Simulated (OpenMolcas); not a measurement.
# BH2S (SMILES [BH]S): a chain of runs

We compute the energy (UHF/STO-3G), then the energy (CASSCF(3,3)/STO-3G), then the energy (CASPT2(3,3)/STO-3G), then the energy (SC-NEVPT2(3,3)/STO-3G), then a single-point energy (MRCI(3,3)/STO-3G) of BH2S. 

The calculation is run with OpenMolcas 26.06.

3 further runs of the same task are left out: 1 that didn't finish, 2 set aside as unsound or not needed.

**1. The structure to begin with**

BH2S: 4 atoms, total charge 0, spin state doublet. As SMILES, `[BH]S`. The B1–S2 distance was set to 4.304 Å, away from the relaxed value. At this shape a bond of the SMILES string is far longer than usual.

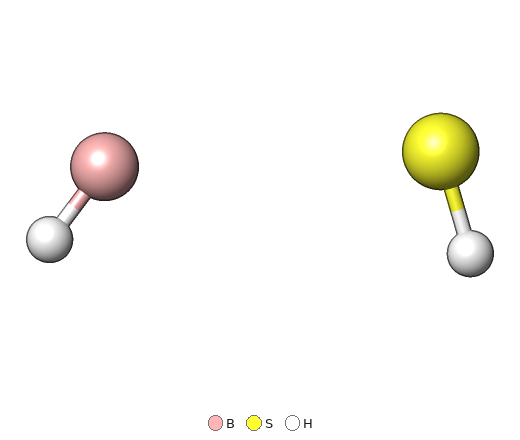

Viewed from a chosen angle; boron pink, sulfur yellow, hydrogen white.

**2. A single-point energy at UHF/STO-3G (run 1)**

step1.inp

```
&GATEWAY
BasLib=$CurrDir
Coord
4
bohr
B      1.93223929    -4.78994550     3.77336166
S     -0.07254659     2.09723695    -0.05861930
H      1.67032325    -6.86983476     3.13582476
H     -1.12423587     1.29786390    -2.25215670
Basis=STO-3G
Group=NoSym
&SEWARD
&SCF
UHF
Spin=2
Scramble=0.25
PrOrbitals=1 1
```

The basis set STO-3G is read from a file made from the Basis Set Exchange's data (not shown).

Launch:

```console
$ export MOLCAS_MEM=1860
$ pymolcas step1.inp > step1.log
```

The log of the run:

```text
--- Start Module: gateway ---
[...]
--- Stop Module: gateway /rc=_RC_ALL_IS_WELL_ ---
--- Start Module: seward ---
[...]
      Basis functions           16
--- Stop Module: seward /rc=_RC_ALL_IS_WELL_ ---
--- Start Module: scf ---
[...]
       Convergence after  24 Iterations
[...]
::    Total SCF energy                               -418.4618008585
[...]
      Total spin, S                                     0.9154780098
[...]
      Total electronic charge=   23.000000
      Total            charge=   -0.000000
[...]
      Dipole Moment (debye):
      Origin of the operator (angstrom)=    0.2294    0.1024    0.4770
                   X= -2.2211E-01               Y=  2.8617E-01               Z= -4.4015E-01           Total=  5.7005E-01
      Quadrupole Moment (debye*angstrom):
[...]
--- Stop Module: scf /rc=_RC_ALL_IS_WELL_ ---
[...]
```

Wall time 2.1 s (1 thread of Arm Neoverse V1, shared host); peak memory 0.37 GiB.

**3. A single-point energy at CASSCF(3,3)/STO-3G (run 2)**

step2.input

```
&GATEWAY
 BasLib=$CurrDir
 Coord
 4
 bohr
 B      1.93223929    -4.78994550     3.77336166
 S     -0.07254659     2.09723695    -0.05861930
 H      1.67032325    -6.86983476     3.13582476
 H     -1.12423587     1.29786390    -2.25215670
 Basis=STO-3G
 Group=NoSym

&SEWARD

&RASSCF
 FileOrb=$CurrDir/step1.UnaOrb
 Spin=2
 Nactel=3 0 0
 Inactive=10
 Ras2=3
 OrbListing=Nothing
 OrbAppear=Compact
```

The basis set STO-3G is read from a file made from the Basis Set Exchange's data (not shown).

Launch:

```console
$ export MOLCAS_MEM=1860
$ pymolcas step2.input > step2.log
```

The log of the run:

```text
--- Start Module: gateway ---
[...]
--- Stop Module: gateway /rc=_RC_ALL_IS_WELL_ ---
--- Start Module: seward ---
[...]
      Basis functions           16
--- Stop Module: seward /rc=_RC_ALL_IS_WELL_ ---
--- Start Module: rasscf ---
[...]
      Number of active orbitals                  3
[...]
      Spin quantum number                      0.5
[...]
      Active orbitals                            3
[...]
      Number of CSFs                             8
[...]
      Number of root(s) required                 1
[...]
      Convergence after 14 iterations
[...]
      printout of CI-coefficients larger than  0.05 for root  1
      energy=    -418.481884
      conf/sym  111     Coeff  Weight
             2  u20   0.97560 0.95179
             7  u02  -0.21957 0.04821
      Natural orbitals and occupation numbers for root  1
      sym 1:   1.000000   1.903578   0.096422
      ************************************************************************************************************************
      *                                                    Final results                                                     *
[...]
::    RASSCF root number  1 Total energy:   -418.48188429
[...]
      Total electronic charge=   23.000000
      Total            charge=   -0.000000
[...]
      Dipole Moment (debye):
      Origin of the operator (angstrom)=    0.2294    0.1024    0.4770
                   X= -3.7167E-01               Y= -9.8735E-01               Z= -8.0860E-01           Total=  1.3292E+00
      Quadrupole Moment (debye*angstrom):
[...]
--- Stop Module: rasscf /rc=_RC_ALL_IS_WELL_ ---
[...]
```

It took 2.1 s on 1 thread of Arm Neoverse V1, shared host; peak memory 0.37 GiB.

**4. The energy at CASPT2(3,3)/STO-3G (run 3)**

step3.inp

```
&GATEWAY
  BASLIB=$CurrDir
  COORD
  4
  bohr
  B      1.93223929    -4.78994550     3.77336166
  S     -0.07254659     2.09723695    -0.05861930
  H      1.67032325    -6.86983476     3.13582476
  H     -1.12423587     1.29786390    -2.25215670
  BASIS=STO-3G
  GROUP=NoSym

&SEWARD

&RASSCF
  FILEORB=$CurrDir/step2.RasOrb
  SPIN=2
  NACTEL=3 0 0
  INACTIVE=10
  RAS2=3
  ORBLISTING=Nothing
  ORBAPPEAR=Compact

&CASPT2
  IMAGINARY=0.1
  FROZEN=6
```

The basis set STO-3G is read from a file made from the Basis Set Exchange's data (not shown).

Launch:

```console
$ export MOLCAS_MEM=1860
$ pymolcas step3.inp > step3.log
```

The log of the run:

```text
--- Start Module: gateway ---
[...]
--- Stop Module: gateway /rc=_RC_ALL_IS_WELL_ ---
[...]
      Basis functions           16
[...]
--- Start Module: rasscf ---
[...]
      Number of active orbitals                  3
[...]
      Spin quantum number                      0.5
[...]
      Active orbitals                            3
[...]
      Number of CSFs                             8
[...]
      Number of root(s) required                 1
[...]
      Convergence after  4 iterations
[...]
      printout of CI-coefficients larger than  0.05 for root  1
      energy=    -418.481884
      conf/sym  111     Coeff  Weight
             2  u20   0.97560 0.95179
             7  u02  -0.21957 0.04821
      Natural orbitals and occupation numbers for root  1
      sym 1:   1.000000   1.903577   0.096423
      ************************************************************************************************************************
      *                                                    Final results                                                     *
[...]
::    RASSCF root number  1 Total energy:   -418.48188429
[...]
      Total electronic charge=   23.000000
      Total            charge=   -0.000000
[...]
      Dipole Moment (debye):
      Origin of the operator (angstrom)=    0.2294    0.1024    0.4770
                   X= -3.7166E-01               Y= -9.8735E-01               Z= -8.0860E-01           Total=  1.3292E+00
      Quadrupole Moment (debye*angstrom):
[...]
--- Stop Module: rasscf /rc=_RC_ALL_IS_WELL_ ---
--- Start Module: caspt2 ---
[...]
 ###    WARNING: User changed nr of frozen orbitals.                         ###
 ###############################################################################
[...]
      E2 (Variational):          -0.0325271758
      Total energy:            -418.5144114625
[...]
      Reference weight:           0.98286
[...]
::    CASPT2 Root  1     Total energy:   -418.51441146
[...]
--- Stop Module: caspt2 /rc=_RC_ALL_IS_WELL_ ---
[...]
```

Run time: 1.8 s. Hardware: 1 thread of Arm Neoverse V1, shared host; peak memory 0.37 GiB.

**5. A single-point energy at SC-NEVPT2(3,3)/STO-3G (run 4)**

step4.input

```
&GATEWAY
BasLib=$CurrDir
Coord
4
bohr
B      1.93223929    -4.78994550     3.77336166
S     -0.07254659     2.09723695    -0.05861930
H      1.67032325    -6.86983476     3.13582476
H     -1.12423587     1.29786390    -2.25215670
Basis=STO-3G
Group=NoSym
&SEWARD
&RASSCF
FileOrb=$CurrDir/step2.RasOrb
Spin=2
Nactel=3 0 0
Inactive=10
Ras2=3
OrbListing=Nothing
OrbAppear=Compact
&CASPT2
SC-NEVPT2
Frozen=6
```

The basis set STO-3G is read from a file made from the Basis Set Exchange's data (not shown).

Launch:

```console
$ export MOLCAS_MEM=1860
$ pymolcas step4.input > step4.log
```

The log of the run:

```text
--- Start Module: gateway ---
[...]
--- Stop Module: gateway /rc=_RC_ALL_IS_WELL_ ---
[...]
      Basis functions           16
[...]
--- Start Module: rasscf ---
[...]
      Number of active orbitals                  3
[...]
      Spin quantum number                      0.5
[...]
      Active orbitals                            3
[...]
      Number of CSFs                             8
[...]
      Number of root(s) required                 1
[...]
      Convergence after  4 iterations
[...]
      printout of CI-coefficients larger than  0.05 for root  1
      energy=    -418.481884
      conf/sym  111     Coeff  Weight
             2  u20   0.97560 0.95179
             7  u02  -0.21957 0.04821
      Natural orbitals and occupation numbers for root  1
      sym 1:   1.000000   1.903577   0.096423
      ************************************************************************************************************************
      *                                                    Final results                                                     *
[...]
::    RASSCF root number  1 Total energy:   -418.48188429
[...]
      Total electronic charge=   23.000000
      Total            charge=   -0.000000
[...]
      Dipole Moment (debye):
      Origin of the operator (angstrom)=    0.2294    0.1024    0.4770
                   X= -3.7166E-01               Y= -9.8735E-01               Z= -8.0860E-01           Total=  1.3292E+00
      Quadrupole Moment (debye*angstrom):
[...]
--- Stop Module: rasscf /rc=_RC_ALL_IS_WELL_ ---
--- Start Module: caspt2 ---
[...]
 ###    WARNING: User changed nr of frozen orbitals.                         ###
 ###############################################################################
[...]
      E2 (Variational):          -0.0307241065
[...]
      E2 (Variational):          -0.0307238176
      Total energy:            -418.5126081042
[...]
      Reference weight:           0.98501
[...]
::    SC-NEVPT2 Root  1     Total energy:   -418.51260810
[...]
--- Stop Module: caspt2 /rc=_RC_ALL_IS_WELL_ ---
[...]
```

It took 1.8 s on 1 thread of Arm Neoverse V1, shared host; peak memory 0.37 GiB.

**6. The energy at MRCI(3,3)/STO-3G (run 5)**

step5.input

```
>>> EXPORT MOLCAS_PRINT=2

&GATEWAY
  BasLib = $CurrDir
  Coord
  4
  bohr
  B      1.93223929    -4.78994550     3.77336166
  S     -0.07254659     2.09723695    -0.05861930
  H      1.67032325    -6.86983476     3.13582476
  H     -1.12423587     1.29786390    -2.25215670
  Basis = STO-3G
  Group = NoSym

&SEWARD

&RASSCF
  FileOrb = $CurrDir/step2.RasOrb
  Spin = 2
  Nactel = 3 0 0
  Inactive = 10
  Ras2 = 3
  OrbListing = Nothing
  OrbAppear = Compact

&MOTRA
  LumOrb
  Frozen = 6

&GUGA
  Electrons = 11
  Spin = 2
  Inactive = 4
  Active = 3
  CIAll = 1

&MRCI
  SDCI
```

The basis set STO-3G is read from a file made from the Basis Set Exchange's data (not shown).

Launch:

```console
$ export MOLCAS_MEM=1860
$ pymolcas step5.input > step5.log
```

The log of the run:

```text
--- Start Module: gateway ---
[...]
--- Stop Module: gateway /rc=_RC_ALL_IS_WELL_ ---
[...]
      Basis functions           16
[...]
      Number of active orbitals                  3
[...]
      Spin quantum number                      0.5
[...]
      Active orbitals                            3
[...]
      Number of CSFs                             8
[...]
      Number of root(s) required                 1
[...]
      Convergence after  4 iterations
[...]
      printout of CI-coefficients larger than  0.05 for root  1
      energy=    -418.481884
      conf/sym  111     Coeff  Weight
             2  u20   0.97560 0.95179
             7  u02  -0.21957 0.04821
      Natural orbitals and occupation numbers for root  1
      sym 1:   1.000000   1.903577   0.096423
      ************************************************************************************************************************
      *                                                    Final results                                                     *
[...]
::    RASSCF root number  1 Total energy:   -418.48188429
[...]
      Dipole Moment (debye):
      Origin of the operator (angstrom)=    0.2294    0.1024    0.4770
                   X= -3.7166E-01               Y= -9.8735E-01               Z= -8.0860E-01           Total=  1.3292E+00
      Quadrupole Moment (debye*angstrom):
[...]
      *** WARNING: Default frozen orbitals is overwritten by user input.
      *** Default values:   6
[...]
--- Start Module: guga ---
[...]
--- Stop Module: guga /rc=_RC_ALL_IS_WELL_ ---
--- Start Module: mrci ---
[...]
       (But an ACPF correction will be computed)
       USE THE DEFAULT ACPF G-VALUE GFAC=  0.18181818181818182
[...]
                      CI ENERGY:  -418.53594809
[...]
                ACPF CORRECTION:    -0.00265333
[...]
      Total electronic charge=   23.000000
      Total            charge=    0.000000
[...]
     ACPF CORRECTION:     -0.00265333
[...]
  CI State   1     Total energy:   -418.53594809     QDav:     -0.00327872     QACPF:     -0.00265333
[...]
--- Stop Module: mrci /rc=_RC_ALL_IS_WELL_ ---
[...]
```

It took 2 s on 1 thread of Arm Neoverse V1, shared host; peak memory 0.37 GiB.

**7. What came out**

| quantity | value |
| --- | --- |
| run 1, UHF/STO-3G: total energy | -418.46180 Eh |
| run 1, UHF/STO-3G: dipole moment | 0.57 D |
| run 1, UHF/STO-3G: HOMO energy (highest over α and β) | -6.59 eV |
| run 1, UHF/STO-3G: LUMO energy (lowest over α and β) | 5.90 eV |
| run 1, UHF/STO-3G: ⟨S²⟩ | 1.754 |
| run 2, CASSCF(3,3)/STO-3G: total energy | -418.48188 Eh |
| run 2, CASSCF(3,3)/STO-3G: dipole moment (CASSCF density) | 1.33 D |
| run 3, CASPT2(3,3)/STO-3G: total energy | -418.51441 Eh |
| run 3, CASPT2(3,3)/STO-3G: dipole moment (CASSCF density) | 1.33 D |
| run 4, SC-NEVPT2(3,3)/STO-3G: total energy | -418.51261 Eh |
| run 4, SC-NEVPT2(3,3)/STO-3G: dipole moment (CASSCF density) | 1.33 D |
| run 5, MRCI(3,3)/STO-3G: total energy | -418.53595 Eh |
| run 5, MRCI(3,3)/STO-3G: dipole moment (CASSCF density) | 1.33 D |

⟨S²⟩ (run 1, UHF/STO-3G) is 1.75 where a pure doublet has 0.75: the reference is spin-contaminated. The run (run 1, UHF/STO-3G) may have ended on a state above the lowest. Mulliken charges (run 2, CASSCF(3,3)/STO-3G) run from -0.13 on H3 to +0.13 on B1; they depend strongly on the basis. Mulliken charges (run 3, CASPT2(3,3)/STO-3G) of the CASSCF density run from -0.13 on H3 to +0.13 on B1; they depend strongly on the basis.
